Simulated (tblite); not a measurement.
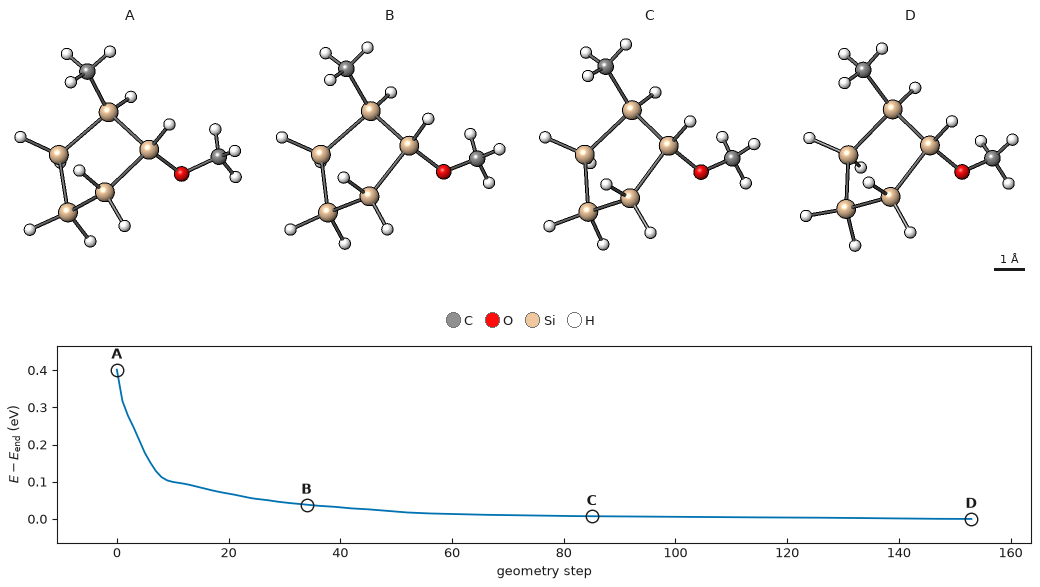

Frames of a relaxation of C2H14OSi5, marked on the history of the run. Style: ball-and-stick. Shown face on.

These are results of GFN2-xTB geometry optimisation, gas phase (tblite), not measurements. 

> Describe the path.

After 153 geometry steps the energy has fallen by 0.402 eV. An H atom moves most after the best rigid fit: 0.81 Å. Largest moves by element: H 0.81 Å, O 0.38 Å, Si 0.36 Å, C 0.28 Å. Among the contacts that change: C–Si 1.848 → 1.906 Å, C–O 1.425 → 1.389 Å, Si–Si 2.321 → 2.353 Å, Si–Si 2.310 → 2.340 Å. Bond angles that change, for instance: O–Si–Si 111.0° → 97.3°, Si–Si–H 112.3° → 120.2°, C–O–Si 119.4° → 127.0°. Groups turn about O–Si by about 30°, Si–Si by about 25°, Si–Si by about 25°. From step 0 to 34: the O atom moves most (0.41 Å), energy −0.363 eV. From step 34 to 85: H atoms move most (0.34 Å), energy −0.031 eV. From step 85 to 153: H atoms move most (0.40 Å), energy −0.007 eV.

| step | E − E(0), eV |
| --- | --- |
| 0 | 0.0000 |
| 1 | -0.0844 |
| 2 | -0.1242 |
| 3 | -0.1553 |
| 4 | -0.1897 |
| 5 | -0.2235 |
| 6 | -0.2500 |
| 7 | -0.2730 |
| 8 | -0.2891 |
| 9 | -0.2978 |
| 10 | -0.3020 |
| 18 | -0.3278 |
| 25 | -0.3476 |
| 33 | -0.3619 |
| 40 | -0.3704 |
| 48 | -0.3794 |
| 55 | -0.3862 |
| 63 | -0.3895 |
| 70 | -0.3912 |
| 78 | -0.3932 |
| 85 | -0.3942 |
| 93 | -0.3951 |
| 100 | -0.3958 |
| 108 | -0.3968 |
| 115 | -0.3974 |
| 123 | -0.3979 |
| 130 | -0.3986 |
| 138 | -0.3999 |
| 145 | -0.4009 |
| 153 | -0.4016 |

Time and hardware: a run of the GFN2-xTB geometry optimisation behind this (22 atoms in its input) took 4.1 s of wall time on one thread of Intel Xeon, with a peak memory of 0.18 GiB. The host was shared with other jobs, which can slow a run.
